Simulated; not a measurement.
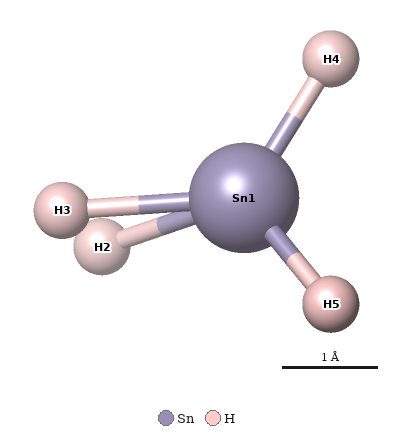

The starting structure (ball-and-stick view, seen at a tilt; atoms are numbered from 1 in the order of the input). Sticks mark near contacts. Bond lengths as drawn: H–Sn 1.74 to 1.94 Å.

# Run report: SnH4, geometry relaxation

SnH4, computed with RKS revPBE/def2-SVP.

The input holds or restrains some coordinates. It belongs to a series of runs on one base structure; here: pulled along the bonds that form and break, towards end B. Figures and captions count atoms from 1; the log counts them from 0 in places.

**Input file**
```yaml
crystal:
  periodic: [false, false, false]
  atoms:
    - { symbol: Sn, position_ang: [0.0, 0.0, 0.0] }
    - { symbol: H, position_ang: [1.2376, 0.0, 1.4939] }
    - { symbol: H, position_ang: [1.8209, 0.0, 0.6694] }
    - { symbol: H, position_ang: [-0.8195, 1.4198, -0.5794] }
    - { symbol: H, position_ang: [-0.8195, -1.4198, -0.5794] }
basis:
  gaussian: { orbitals: def2-SVP }
hamiltonian:
  xc: revpbe
relax:
  f_tol: 0.15
  max_steps: 25
  restrain:
    - { distance: [1, 2], at: 0.66, k: 30.0 }
    - { distance: [0, 1], at: 2.94, k: 30.0 }
    - { distance: [0, 2], at: 2.94, k: 30.0 }
output:
  orbitals: {}
```

Run on 1 thread of Arm Neoverse V1, 24 GiB of memory available, shared host.

Command:
```bash
dft run input.yaml --threads 1 --pin off --max-ram 2048MiB --backend cpu --events-out ev --progress --plain --runs-dir out
```

**The program's output**
```
The last accepted step is kept in [file] (removed where the run ends without a failure and the disk answers)
Engine: dft, aarch64-unknown-linux-gnu
Functional definition: revPBE
  parameter kappa = 1.245
  parameter beta = 0.06672455060314922
  exchange = pbe_x(kappa = kappa, mu = beta*pi^2/3)
  correlation = pbe_c(beta = beta)
523 factors; their error is unknown
mean field evaluation 1: about -5892.9235 eV, gradient 1.1e1 eV
mean field evaluation 2: about -5892.8757 eV, gradient 1.1e1 eV
mean field evaluation 4: about -5893.3420 eV, gradient 1.0e0 eV
mean field evaluation 8: about -5893.3395 eV, gradient 6.7e-2 eV
mean field evaluation 16: about -5890.4093 eV, gradient 9.3e0 eV
mean field -5893.33952776 eV, -216.5762329961 hartree, gradient 6.9e-5 eV, S^2 0.000000; 0 other end points of the search recorded, 0 dependent functions left out
the calculation of the forces begins
reference -5893.33957000 eV, -216.5762345483 hartree; 13, 13 occupied and 33, 33 virtual orbitals, 523 factors
relax step   1: F+E_penalty+E_count = -5893.33952776 eV  Δ(F+E_penalty+E_count) = +0.000e0 eV  max|allowed force component| = 1.740e0 eV/Å  E_restraint = 31.83746104 eV  max|allowed force component, restraints' pulls added| = 4.695e1 eV/Å  Δτ_max = 0.0000 Å  (27 SCF iters, accepted)
  distance H 1 - H 2 = 1.0100 Å
  distance Sn 0 - H 1 = 1.9399 Å
  distance Sn 0 - H 2 = 1.9400 Å
these checks for a lower state are left out or cut short: starts, cluster_reference, orbital_swaps, neighbouring_geometries, increment
523 factors; their error is unknown
mean field -5892.83100247 eV, -216.5575450363 hartree, gradient 8.3e-6 eV, S^2 0.000000; 0 other end points of the search recorded, 0 dependent functions left out
[... from here on the field's lines of each further geometry are left out, up to the last ...]
relax step   2: F+E_penalty+E_count = -5892.83100247 eV  Δ(F+E_penalty+E_count) = +5.085e-1 eV  max|allowed force component| = 1.671e0 eV/Å  E_restraint = 17.28674537 eV  max|allowed force component, restraints' pulls added| = 3.289e1 eV/Å  Δτ_max = 0.1927 Å  (35 SCF iters, accepted)
relax step   3: F+E_penalty+E_count = -5892.40282298 eV  Δ(F+E_penalty+E_count) = +4.282e-1 eV  max|allowed force component| = 2.289e0 eV/Å  E_restraint = 6.66591574 eV  max|allowed force component, restraints' pulls added| = 2.002e1 eV/Å  Δτ_max = 0.1949 Å  (36 SCF iters, accepted)
relax step   4: F+E_penalty+E_count = -5892.38000964 eV  Δ(F+E_penalty+E_count) = +2.281e-2 eV  max|allowed force component| = 2.328e0 eV/Å  E_restraint = 0.93861881 eV  max|allowed force component, restraints' pulls added| = 7.414e0 eV/Å  Δτ_max = 0.1925 Å  (86 SCF iters, accepted)
relax step   5: F+E_penalty+E_count = -5892.84665138 eV  Δ(F+E_penalty+E_count) = -4.666e-1 eV  max|allowed force component| = 2.084e0 eV/Å  E_restraint = 0.04738885 eV  max|allowed force component, restraints' pulls added| = 2.422e0 eV/Å  Δτ_max = 0.1944 Å  (43 SCF iters, accepted)
relax step   6: F+E_penalty+E_count = -5893.92896525 eV  Δ(F+E_penalty+E_count) = -1.082e0 eV  max|allowed force component| = 3.010e0 eV/Å  E_restraint = 0.09876761 eV  max|allowed force component, restraints' pulls added| = 4.638e0 eV/Å  Δτ_max = 0.1905 Å  (34 SCF iters, accepted)
relax step   7: F+E_penalty+E_count = -5894.85225422 eV  Δ(F+E_penalty+E_count) = -9.233e-1 eV  max|allowed force component| = 1.644e0 eV/Å  E_restraint = 0.14370314 eV  max|allowed force component, restraints' pulls added| = 3.857e0 eV/Å  Δτ_max = 0.1949 Å  (31 SCF iters, accepted)
relax step   8: F+E_penalty+E_count = -5895.48657982 eV  Δ(F+E_penalty+E_count) = -6.343e-1 eV  max|allowed force component| = 1.459e0 eV/Å  E_restraint = 0.07514568 eV  max|allowed force component, restraints' pulls added| = 1.844e0 eV/Å  Δτ_max = 0.1998 Å  (27 SCF iters, accepted)
relax step   9: F+E_penalty+E_count = -5895.83332389 eV  Δ(F+E_penalty+E_count) = -3.467e-1 eV  max|allowed force component| = 1.330e0 eV/Å  E_restraint = 0.07112688 eV  max|allowed force component, restraints' pulls added| = 7.247e-1 eV/Å  Δτ_max = 0.1949 Å  (25 SCF iters, accepted)
relax step  10: F+E_penalty+E_count = -5895.86468063 eV  Δ(F+E_penalty+E_count) = -3.136e-2 eV  max|allowed force component| = 1.868e0 eV/Å  E_restraint = 0.04090390 eV  max|allowed force component, restraints' pulls added| = 5.779e-1 eV/Å  Δτ_max = 0.1530 Å  (25 SCF iters, accepted)
the calculation of the forces begins
reference -5895.88957130 eV, -216.6699453679 hartree; 13, 13 occupied and 33, 33 virtual orbitals, 523 factors
relax step  11: F+E_penalty+E_count = -5895.88953295 eV  Δ(F+E_penalty+E_count) = -2.485e-2 eV  max|allowed force component| = 1.489e0 eV/Å  E_restraint = 0.05829059 eV  max|allowed force component, restraints' pulls added| = 5.342e-2 eV/Å  Δτ_max = 0.0291 Å  (25 SCF iters, accepted)
  distance H 1 - H 2 = 0.7222 Å
  distance Sn 0 - H 1 = 2.9366 Å
  distance Sn 0 - H 2 = 2.9383 Å
523 factors; their error is unknown
mean field evaluation 128: about -5895.8895 eV, gradient 2.4e-4 eV
```

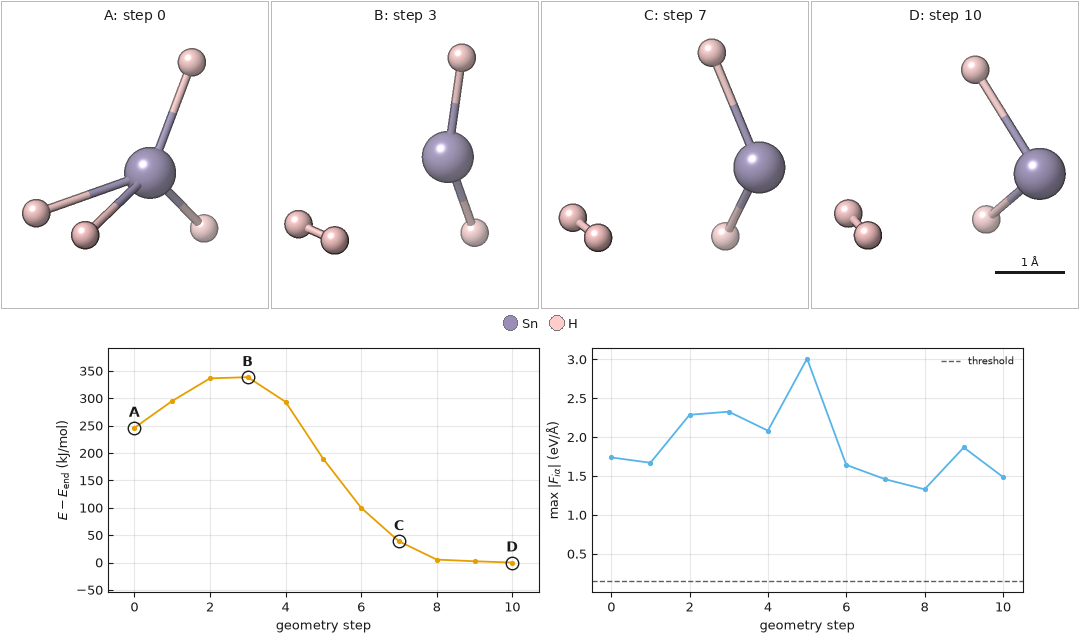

Frames of the restrained relaxation (ball-and-stick view, seen at a tilt) above the curves, on which the letters mark them (the first geometry is step 0 here and step 1 in the log).

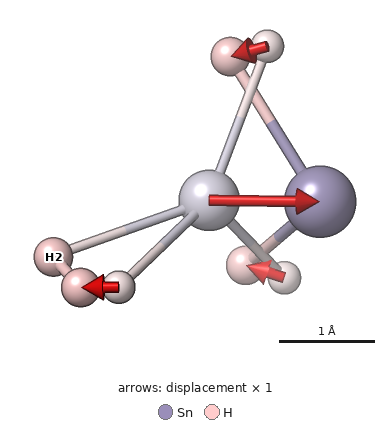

Start (faint) and end (solid) with the displacements as red arrows, at true length (ball-and-stick view, seen at a tilt). The two geometries are laid on each other by the best rigid fit. Over 10 geometry steps the energy falls by 246.0 kJ/mol. The largest force component goes from 1.7 to 1.5 eV/Å. Sn1 moves most after the best rigid fit: 1.18 Å. Largest moves by element: Sn 1.18 Å, H 0.43 Å. Distances before and after: Sn1–H2 1.940 → 2.937 Å, H2–H3 1.010 → 0.722 Å, Sn1–H4 1.739 → 1.805 Å. New bonds form: H2–H3 (1.01 → 0.72 Å). Bonds break: Sn1–H2 (1.94 → 2.94 Å), Sn1–H3 (1.94 → 2.94 Å). Among the angles that change: H4–Sn1–H5 109.5° → 90.3°. (Atoms are counted from 1 in the order of the input.)

```
mean field -5895.88953295 eV, -216.6699439584 hartree, gradient 2.3e-5 eV, S^2 0.000000; 1 other end points of the search recorded, 0 dependent functions left out
the calculation of the forces begins
reference -5895.88957130 eV, -216.6699453679 hartree; 13, 13 occupied and 33, 33 virtual orbitals, 523 factors
Total energy: -5895.88957130 eV, -216.6699453679 hartree
Atom 0 at    -0.136659     0.000000    -1.153077 Å, force     0.077495    -0.000000     0.088514 eV/Å
Atom 1 at     1.332688     0.000000     1.389478 Å, force    -1.489399     0.000000     1.054895 eV/Å
Atom 2 at     1.909827    -0.000000     0.955296 Å, force     1.467185    -0.000000    -1.129646 eV/Å
Atom 3 at    -0.843178     1.279816    -0.093599 Å, force    -0.027641    -0.005696    -0.006882 eV/Å
Atom 4 at    -0.843178    -1.279816    -0.093599 Å, force    -0.027641     0.005696    -0.006882 eV/Å
Dipole moment:     0.122533    -0.000000    -0.070658 e Å
```

**Trajectory as extended XYZ (Å, eV, eV/Å), 11 frames, from step=1 to step=11**
```
5
Properties=species:S:1:pos:R:3:forces:R:3 step=1 energy=-5893.33953
Sn    0.0000    0.0000    0.0000    0.3446   0.0000   0.2423
H     1.2376    0.0000    1.4939   -1.6480   0.0000   0.5588
H     1.8209    0.0000    0.6694   -0.0234   0.0000  -1.7401
H    -0.8195    1.4198   -0.5794    0.6634   0.0185   0.4695
H    -0.8195   -1.4198   -0.5794    0.6634  -0.0185   0.4695
5
Properties=species:S:1:pos:R:3:forces:R:3 step=2 energy=-5892.83100
Sn   -0.1573    0.0000   -0.1113    1.6713   0.0000   1.1782
H     1.3228    0.0000    1.5383   -0.8216   0.0000  -0.9296
H     1.8911    0.0000    0.7350   -1.1523   0.0000  -0.4651
H    -0.8186    1.4229   -0.5787    0.1513   1.1727   0.1083
H    -0.8186   -1.4229   -0.5787    0.1513  -1.1727   0.1083
5
Properties=species:S:1:pos:R:3:forces:R:3 step=3 energy=-5892.40282
Sn   -0.3164    0.0000   -0.2239    1.3720   0.0000   0.9547
H     1.4338    0.0000    1.5560    0.0027   0.0000  -1.2428
H     1.9447    0.0000    0.8337   -1.1768   0.0000   0.4163
H    -0.8213    1.4413   -0.5806   -0.0990   2.2885  -0.0641
H    -0.8213   -1.4413   -0.5806   -0.0990  -2.2885  -0.0641
5
Properties=species:S:1:pos:R:3:forces:R:3 step=4 energy=-5892.38001
Sn   -0.4734    0.0000   -0.3354    0.6246   0.0000   0.0959
H     1.5548    0.0000    1.5578   -0.9839   0.0000   0.9520
H     1.9866    0.0000    0.9472    0.4822   0.0000  -1.2495
H    -0.8243    1.4957   -0.5826   -0.0615   2.3283   0.1008
H    -0.8243   -1.4957   -0.5826   -0.0615  -2.3283   0.1008
5
Properties=species:S:1:pos:R:3:forces:R:3 step=5 energy=-5892.84665
Sn   -0.5721    0.0000   -0.4922    2.0844   0.0000  -1.9616
H     1.5597    0.0000    1.5461   -1.3291   0.0000   1.9882
H     1.9841    0.0000    0.9705    1.1309   0.0000  -1.9076
H    -0.7761    1.6695   -0.5100   -0.9431   0.1858   0.9405
H    -0.7761   -1.6695   -0.5100   -0.9431  -0.1858   0.9405
5
Properties=species:S:1:pos:R:3:forces:R:3 step=6 energy=-5893.92897
Sn   -0.4723    0.0000   -0.6544    3.0104   0.0000  -2.6875
H     1.5504    0.0000    1.5464   -1.1958   0.0000   1.6800
H     1.9991    0.0000    0.9841    1.0979   0.0000  -1.5942
H    -0.8289    1.6991   -0.4358   -1.4563   0.3133   1.3009
H    -0.8289   -1.6991   -0.4358   -1.4563  -0.3133   1.3009
5
Properties=species:S:1:pos:R:3:forces:R:3 step=7 energy=-5894.85225
Sn   -0.3516    0.0000   -0.8075    1.6414   0.0000  -1.6438
H     1.5374    0.0000    1.5344   -1.3403   0.0000   1.5699
H     2.0163    0.0000    0.9995    1.2624   0.0000  -1.5412
H    -0.8913    1.7192   -0.3609   -0.7817  -0.6013   0.8076
H    -0.8913   -1.7192   -0.3609   -0.7817   0.6013   0.8076
5
Properties=species:S:1:pos:R:3:forces:R:3 step=8 energy=-5895.48658
Sn   -0.2686    0.0000   -0.9712    0.8537   0.0000  -1.0145
H     1.4320    0.0000    1.4687   -1.4590   0.0000   1.3392
H     1.9571    0.0000    0.9771    1.3895   0.0000  -1.3879
H    -0.8504    1.5696   -0.2351   -0.3921  -0.5350   0.5316
H    -0.8504   -1.5696   -0.2351   -0.3921   0.5350   0.5316
5
Properties=species:S:1:pos:R:3:forces:R:3 step=9 energy=-5895.83332
Sn   -0.1894    0.0000   -1.1080    0.2046   0.0000  -0.1049
H     1.3515    0.0000    1.4135   -1.3301   0.0000   1.0012
H     1.9186    0.0000    0.9604    1.2987   0.0000  -1.0746
H    -0.8306    1.4062   -0.1307   -0.0867  -0.3750   0.0892
H    -0.8306   -1.4062   -0.1307   -0.0867   0.3750   0.0892
5
Properties=species:S:1:pos:R:3:forces:R:3 step=10 energy=-5895.86468
Sn   -0.1384    0.0000   -1.1736    0.0173   0.0000   0.2008
H     1.3185    0.0000    1.3772   -1.8683   0.0000   1.3088
H     1.8918    0.0000    0.9546    1.8616   0.0000  -1.3836
H    -0.8262    1.2630   -0.0769   -0.0053   0.0147  -0.0630
H    -0.8262   -1.2630   -0.0769   -0.0053  -0.0147  -0.0630
5
Properties=species:S:1:pos:R:3:forces:R:3 step=11 energy=-5895.88953
Sn   -0.1367    0.0000   -1.1531    0.0775   0.0000   0.0885
H     1.3327    0.0000    1.3895   -1.4894   0.0000   1.0549
H     1.9098    0.0000    0.9553    1.4672   0.0000  -1.1296
H    -0.8432    1.2798   -0.0936   -0.0276  -0.0057  -0.0069
H    -0.8432   -1.2798   -0.0936   -0.0276   0.0057  -0.0069
```

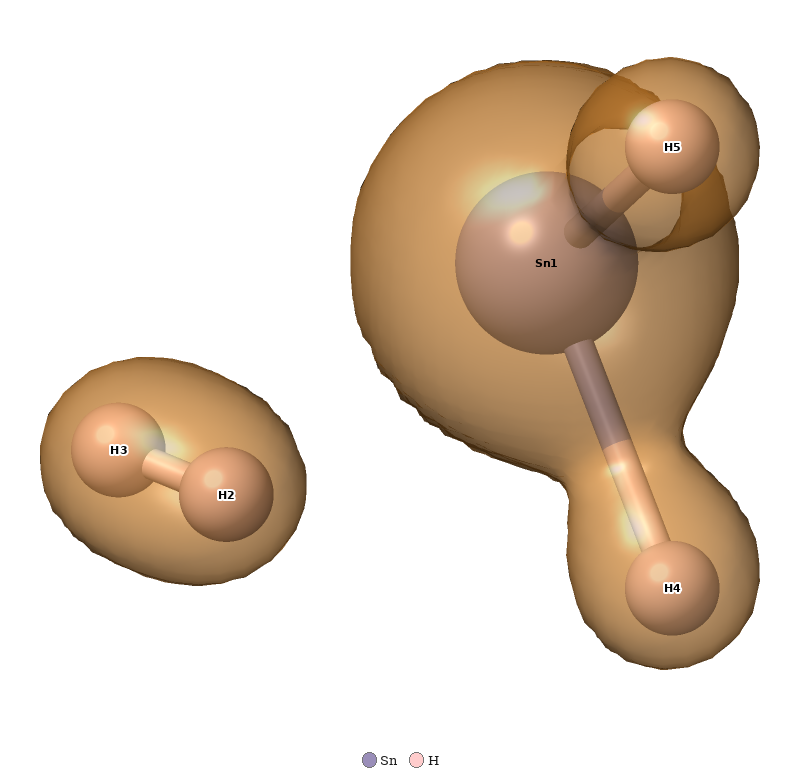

Isosurface of the electron density at 0.5 e/Å³ (orange), seen at a tilt. At this value the surface falls into two separate pieces. It is pinched off along the Sn···H (2.94 Å) contacts. On the grid the lowest density along these lines, outside the cores, is 0.05 e/Å³ (Sn···H, 2.94 Å), 1.8 e/Å³ (H–H, 0.72 Å) and 0.62 e/Å³ (Sn–H, 1.81 Å).

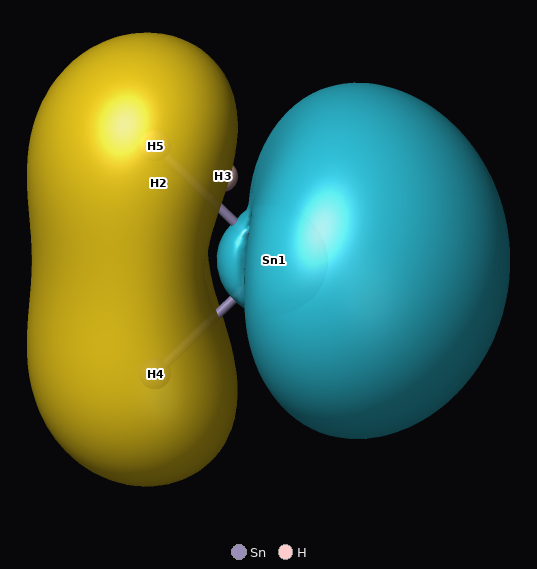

One frontier orbital at ±0.06 Å⁻³ᐟ² (yellow and cyan are the two phases), seen at an oblique angle. The HOMO, at −5.54 eV. Its weight (Hirshfeld) is mainly on Sn1 (70 %), H4 (15 %) and H5 (15 %).

**Summary**

| quantity | value |
| --- | --- |
| outcome | converged under the restraints of the input |
| total energy | −5895.8896 eV |
| mean-field energy | −5895.8896 eV |
| largest force (length of the vector) at the end, held atoms and coordinates included | 1.852 eV/Å |
| wall time | 11 s |
| peak memory | 0.09 GiB |
